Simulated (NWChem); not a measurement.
# Run report: CH3F3NZn (charge +1), single-point calculation

System: CH3F3NZn, charge +1.
Method: HF/6-31G*, RHF (NWChem 7.3.0).

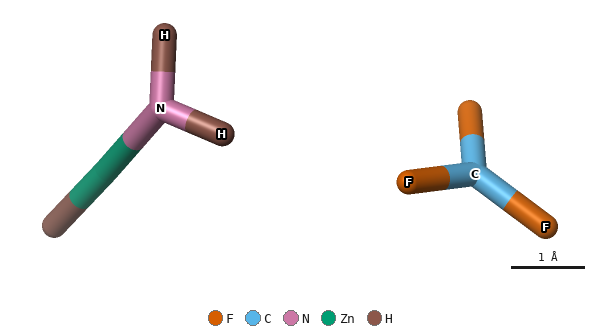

**Figure 1.** The structure (stick view, seen at a tilt). Sticks mark near contacts. Bond lengths as drawn: C–F 1.23 Å, H–N 1.01 Å, H–Zn 1.52 Å and N–Zn 1.82 Å.

## The input
```
start geom
memory total 2200 mb
charge 1

geometry units atomic noautosym nocenter noautoz
 F    1.32012488  -0.21656261   1.89993065
 C   -0.00003779   0.00000000   0.00000000
 F   -1.15182587  -1.83945941  -0.83034566
 F   -0.16822342   2.05602202  -1.06958499
 N   -4.70190316   4.61370964  -5.39601846
 Zn  -7.69292388   4.66930538  -3.71176226
 H   -4.51007706   3.53915468  -6.95948337
 H   -3.06266023   4.57179552  -4.42280951
 H  -10.22328605   4.89469302  -2.35968211
end

basis spherical bse
 F library 6-31G*
 C library 6-31G*
 N library 6-31G*
 Zn library 6-31G*
 H library 6-31G*
end

scf
 singlet
 rhf
 thresh 1e-08
 maxiter 80
 noprint "final vectors analysis"
end

task scf energy
```

Run on 1 thread of Intel Xeon (Granite Rapids), 16 GiB of memory available, shared host.

Run as:
```bash
nwchem geom.nw > geom.out
```

## What the program printed
```
Northwest Computational Chemistry Package (NWChem) 7.3.0
             --------------------------------------------------------

           Job information
           ---------------

    nwchem branch   = 7.3.0
    use scalapack   = T
    input           = geom.nw
    prefix          = geom.
    data base       = ./geom.db
    status          = startup
    nproc           =        1

           Memory information
           ------------------

    heap     =     72089596 doubles =      550.0 Mbytes
    stack    =     72089601 doubles =      550.0 Mbytes
    global   =    144179200 doubles =     1100.0 Mbytes (distinct from heap & stack)
    total    =    288358397 doubles =     2200.0 Mbytes
    verify   = yes
    hardfail = no

           Directory information
           ---------------------

  0 permanent = .
  0 scratch   = .

                                NWChem Input Module
                                -------------------

                             Geometry "geometry" -> ""
                             -------------------------

 Output coordinates in a.u. (scale by  1.000000000 to convert to a.u.)

  No.       Tag          Charge          X              Y              Z
 ---- ---------------- ---------- -------------- -------------- --------------
    1 F                    9.0000     1.32012488    -0.21656261     1.89993065
    2 C                    6.0000    -0.00003779     0.00000000     0.00000000
    3 F                    9.0000    -1.15182587    -1.83945941    -0.83034566
    4 F                    9.0000    -0.16822342     2.05602202    -1.06958499
    5 N                    7.0000    -4.70190316     4.61370964    -5.39601846
    6 Zn                  30.0000    -7.69292388     4.66930538    -3.71176226
    7 H                    1.0000    -4.51007706     3.53915468    -6.95948337
    8 H                    1.0000    -3.06266023     4.57179552    -4.42280951
    9 H                    1.0000   -10.22328605     4.89469302    -2.35968211

      Atomic Mass
      -----------

      F                 18.998400
      C                 12.000000
      N                 14.003070
      Zn                63.929100
      H                  1.007825

 Effective nuclear repulsion energy (a.u.)     363.9952409350

            Nuclear Dipole moment (a.u.)
            ----------------------------
        X                 Y               Z
 ---------------- ---------------- ----------------
  -281.4966082900   185.3807721000  -162.8669720100

            XYZ format geometry
            -------------------
     9
 geometry
 F                     0.69858005    -0.11460001     1.00540007
 C                    -0.00002000     0.00000000     0.00000000
 F                    -0.60952005    -0.97340007    -0.43940003
 F                    -0.08902001     1.08800008    -0.56600004
 N                    -2.48814018     2.44147017    -2.85545020
 Zn                   -4.07092030     2.47089018    -1.96418014
 H                    -2.38663017     1.87284014    -3.68280026
 H                    -1.62069012     2.41929018    -2.34045017
 H                    -5.40993039     2.59016019    -1.24869009

 ==============================================================================
                                internuclear distances
 ------------------------------------------------------------------------------
       center one      |      center two      | atomic units |       a.u.
 ------------------------------------------------------------------------------
    2 C                |   1 F                |     2.32367  |     2.32367
    3 F                |   2 C                |     2.32373  |     2.32373
    4 F                |   2 C                |     2.32369  |     2.32369
    6 Zn               |   5 N                |     3.43308  |     3.43308
    7 H                |   5 N                |     1.90680  |     1.90680
    8 H                |   5 N                |     1.90683  |     1.90683
    9 H                |   6 Zn               |     2.87779  |     2.87779
 ------------------------------------------------------------------------------
                         number of included internuclear distances:          7
 ==============================================================================

 ==============================================================================
                                 internuclear angles
 ------------------------------------------------------------------------------
        center 1       |       center 2       |       center 3       |  degrees
 ------------------------------------------------------------------------------
    1 F                |   2 C                |   3 F                |   120.00
    1 F                |   2 C                |   4 F                |   120.00
    3 F                |   2 C                |   4 F                |   120.00
    6 Zn               |   5 N                |   7 H                |   119.94
    6 Zn               |   5 N                |   8 H                |   119.93
    7 H                |   5 N                |   8 H                |   108.64
    5 N                |   6 Zn               |   9 H                |   176.22
 ------------------------------------------------------------------------------
                            number of included internuclear angles:          7
 ==============================================================================

                      Basis "ao basis" -> "" (spherical)
                      -----
  [basis functions not shown]

 Summary of "ao basis" -> "" (spherical)
 ------------------------------------------------------------------------------
       Tag                 Description            Shells   Functions and Types
 ---------------- ------------------------------  ------  ---------------------
 F                           6-31G*                  6       14   3s2p1d
 C                           6-31G*                  6       14   3s2p1d
 N                           6-31G*                  6       14   3s2p1d
 Zn                          6-31G*                 12       34   5s4p2d1f
 H                           6-31G*                  2        2   2s

                                 NWChem SCF Module
                                 -----------------

  ao basis        = "ao basis"
  functions       =   110
  atoms           =     9
  closed shells   =    36
  open shells     =     0
  charge          =   1.00
  wavefunction    = RHF
  input vectors   = atomic
  output vectors  = ./geom.movecs
  use symmetry    = F
  symmetry adapt  = F

 Summary of "ao basis" -> "ao basis" (spherical)
 ------------------------------------------------------------------------------
       Tag                 Description            Shells   Functions and Types
 ---------------- ------------------------------  ------  ---------------------
 F                           6-31G*                  6       14   3s2p1d
 C                           6-31G*                  6       14   3s2p1d
 N                           6-31G*                  6       14   3s2p1d
 Zn                          6-31G*                 12       34   5s4p2d1f
 H                           6-31G*                  2        2   2s

 Forming initial guess at       0.0s

      Superposition of Atomic Density Guess
      -------------------------------------

 Sum of atomic energies:       -2169.04677371

 Renormalizing density from      73.00 to     72

      Non-variational initial energy
      ------------------------------

 Total energy =   -2152.873849
 1-e energy   =   -3702.003000
 2-e energy   =    1185.133911
 HOMO         =      -0.570880
 LUMO         =      -0.195753

 Starting SCF solution at       0.6s

 ----------------------------------------------
         Quadratically convergent ROHF

 Convergence threshold     :          1.000E-08
 Maximum no. of iterations :           80
 Final Fock-matrix accuracy:          1.000E-10
 ----------------------------------------------

              iter       energy          gnorm     gmax       time
             ----- ------------------- --------- --------- --------
                 1    -2169.0716596689  3.14D+00  7.97D-01      1.6
                 2    -2169.4238374434  7.98D-01  2.12D-01      2.5
                 3    -2169.4548030044  3.24D-01  7.15D-02      4.5
                 4    -2169.4614787134  1.86D-02  3.41D-03      6.9
                 5    -2169.4615168199  2.07D-04  5.02D-05     10.9
                 6    -2169.4615168286  3.55D-08  9.88D-09     17.6
                 7    -2169.4615168286  5.03D-10  1.08D-10     21.3

       Final RHF  results
       ------------------

         Total SCF energy =  -2169.461516828587
      One-electron energy =  -3737.044077104747
      Two-electron energy =   1203.587319341118
 Nuclear repulsion energy =    363.995240935042

        Time for solution =     20.7s

             Final eigenvalues
             -----------------

              1
    1 -353.4036
    2  -44.4838
    3  -39.0518
    4  -39.0513
    5  -39.0484
    6  -26.7498
    7  -26.7492
    8  -26.7491
    9  -15.6174
   10  -11.9647
   11   -5.7445
   12   -3.9508
   13   -3.9495
   14   -3.9480
   15   -2.1678
   16   -2.0672
   17   -2.0666
   18   -1.3300
   19   -1.2443
   20   -1.2439
   21   -1.1909
   22   -1.1896
   23   -1.0766
   24   -1.0764
   25   -1.0523
   26   -1.0516
   27   -1.0298
   28   -0.8764
   29   -0.8762
   30   -0.8757
   31   -0.8745
   32   -0.8685
   33   -0.7159
   34   -0.6060
   35   -0.5182
   36   -0.4745
   37   -0.2027
   38   -0.0512
   39   -0.0195
   40   -0.0072
   41    0.0174
   42    0.0875
   43    0.1581
   44    0.1881
   45    0.1979
   46    0.2213

 center of mass
 --------------
 x =  -3.83843835 y =   2.50894219 z =  -2.17871364

 moments of inertia (a.u.)
 ------------------
        1705.548450081350        1208.433762073404       -1065.549945836087
        1208.433762073404        2832.049441526759         714.342490561546
       -1065.549945836087         714.342490561546        3029.084833591393

  Mulliken analysis of the total density
  --------------------------------------

    Atom       Charge   Shell Charges
 -----------   ------   -------------------------------------------------------
    1 F    9     9.14   2.00  0.96  3.28  1.00  1.87  0.03
    2 C    6     4.59   2.00  0.66  1.62 -0.00  0.06  0.24
    3 F    9     9.14   2.00  0.96  3.28  1.00  1.87  0.03
    4 F    9     9.14   2.00  0.96  3.28  1.00  1.87  0.03
    5 N    7     8.20   2.00  0.74  2.42  0.95  2.05  0.03
    6 Zn  30    29.34   2.00  2.00  6.00  2.00  6.00  0.61  0.52  0.20  0.10  6.83  3.08  0.01
    7 H    1     0.64   0.49  0.15
    8 H    1     0.70   0.51  0.19
    9 H    1     1.13   0.47  0.66

       Multipole analysis of the density wrt the origin
       ------------------------------------------------

     L   x y z        total         open         nuclear
     -   - - -        -----         ----         -------
     0   0 0 0      1.000000      0.000000     73.000000

     1   1 0 0      0.003485      0.000000   -281.496608
     1   0 1 0     -0.294247      0.000000    185.380772
     1   0 0 1     -0.062871      0.000000   -162.866972

     2   2 0 0    -29.998887      0.000000   2092.303433
     2   1 1 0      1.357226      0.000000  -1296.091615
     2   1 0 1      2.889754      0.000000   1136.087501
     2   0 2 0    -30.642196      0.000000    929.381180
     2   0 1 1      2.269855      0.000000   -760.359384
     2   0 0 2    -27.006865      0.000000    739.687233

 Task  times  cpu:       21.3s     wall:       21.3s
 Total times  cpu:       21.3s     wall:       21.3s
```

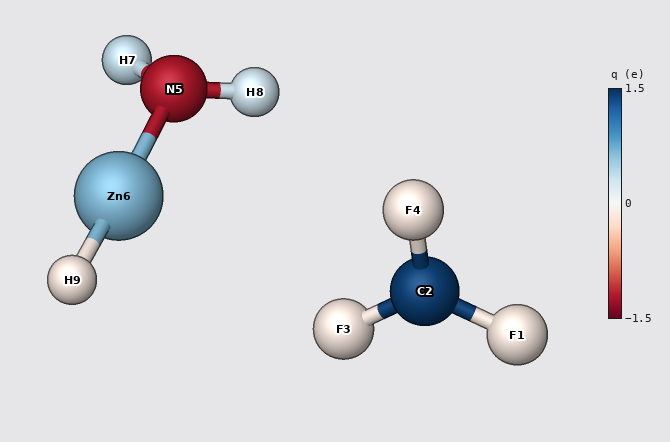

**Figure 2.** Mulliken charges, as the colour of each atom (ball-and-stick view, seen at a tilt; atoms are numbered from 1 in the order of the input). By element: F −0.14, C +1.41, N −1.20, Zn +0.66 and H −0.13 to +0.36 e.

## Key numbers

```csv
quantity,value
outcome,converged
total energy,−2169.461517 hartree
basis functions,110
wall time,22 s
peak memory,0.096 GiB
```
